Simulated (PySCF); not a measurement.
Input file:

```
{"job": {"kind": "nmr", "xc": "PBE0", "basis": "pcSseg-1"}, "charge": 0, "multiplicity": 1}
O      0.389820     2.043304     1.271315
C     -0.233450     1.174031     0.728303
O     -1.587360     1.132350     0.698362
C     -2.016707    -0.009618    -0.011670
C     -0.758355    -0.693538    -0.435077
C      0.295655     0.000228    -0.000792
Si     2.142493    -0.271503    -0.165816
F      2.269538    -1.639764    -1.014603
H     -2.632399    -0.633698     0.646605
H     -2.632323     0.303836    -0.862895
H     -0.763566    -1.605433    -1.002136
H      2.760369    -0.553380     1.118139
H      2.761896     0.753670    -0.987464
```

Command:

```sh
OMP_NUM_THREADS=1 python probes_run.py task.json out
```

Geometry: GFN2-xTB.

Computed with PBE0/pcSseg-1, SCF density, gas phase, non-relativistic in PySCF 2.14.0.

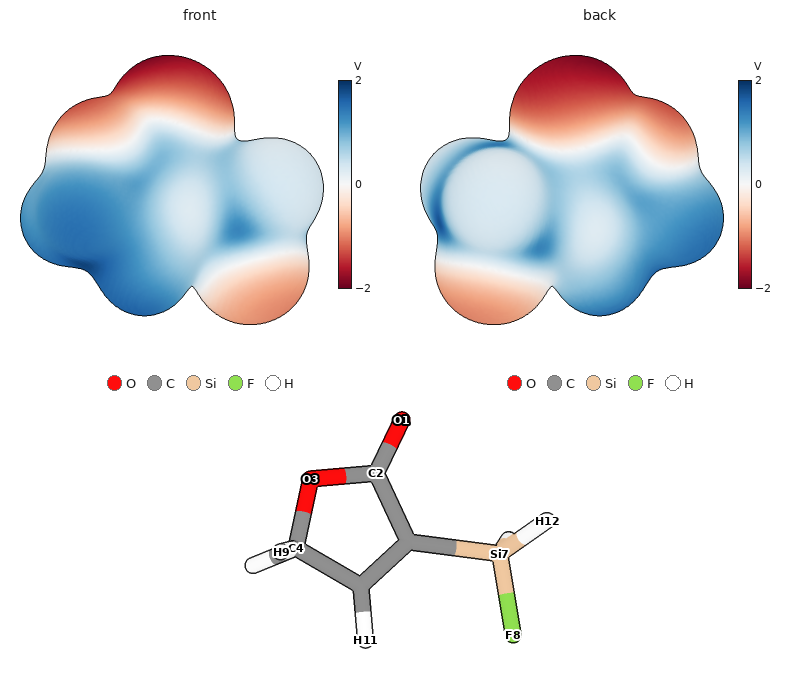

C₄H₅FO₂Si. The electrostatic potential painted on the density surface at 0.002 e/bohr³, seen from the front and from behind; red is negative and blue positive. The bare structure is drawn below in the same view.

**Which sites attract a positive test charge, and which a negative one?**

A positive charge is drawn to the negative regions and a negative charge to the positive ones. The most negative region (about −1.9 V, or −44 kcal/mol for a unit charge) lies over O1, the most positive (about +1.8 V, or +42 kcal/mol for a unit charge) over C4 and C5. O1 is a likely acceptor of a hydrogen bond.

**What dipole moment does the calculation give?**

Its dipole moment is 3.68 D.

Run time: the PBE0/pcSseg-1 NMR shielding run behind this (13 atoms in its input) needed 29 s (wall time) on one thread of Arm Neoverse V1, with a peak memory of 0.75 GiB. The host was shared with other jobs, which can slow a run.
